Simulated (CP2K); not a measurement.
# 2-mercaptoimidazole: C 1s absorption

The C K edge of one free molecule of 2-mercaptoimidazole (C₃H₄N₂S), computed by linear-response time-dependent DFT in CP2K (PBE with 45 % exact exchange, aug-cc-pVDZ basis) at a relaxed geometry; the core level is corrected by the GW2X method. Each line is drawn as a Gaussian of 0.4 eV full width. Dashed lines mark the ionisation thresholds.

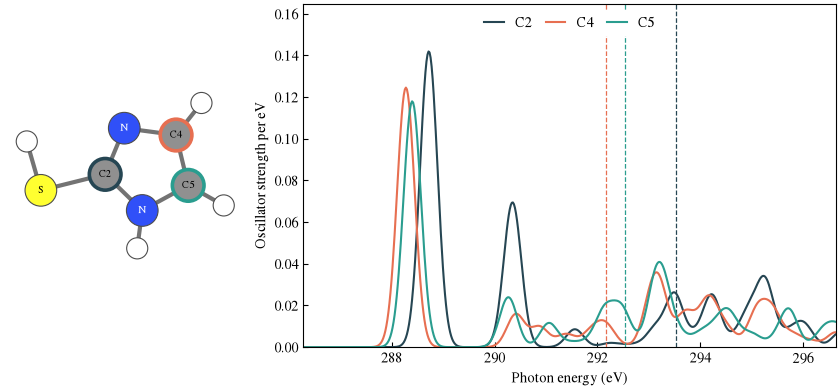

The first maxima lie at 288.3 eV for C4 (bonded to C, N and H), 288.4 eV for C5 (bonded to C, N and H) and 288.7 eV for C2 (bonded to two N and S). The level of C2 is the deepest: its ionisation energy, 293.5 eV, exceeds that of C4 by 1.4 eV. C 1s lines computed in this way lie anywhere from about right to 2.5 eV too high, depending on the molecule; vibrations are left out. Lines above the threshold stand for a continuum and depend on the basis set.

Run time: 37 s on 2 threads of Arm Neoverse V1, shared host (CP2K, core-level spectrum, PBEh(45%), all-electron, C3H4N2S, 10 atoms, basis aug-cc-pVDZ).
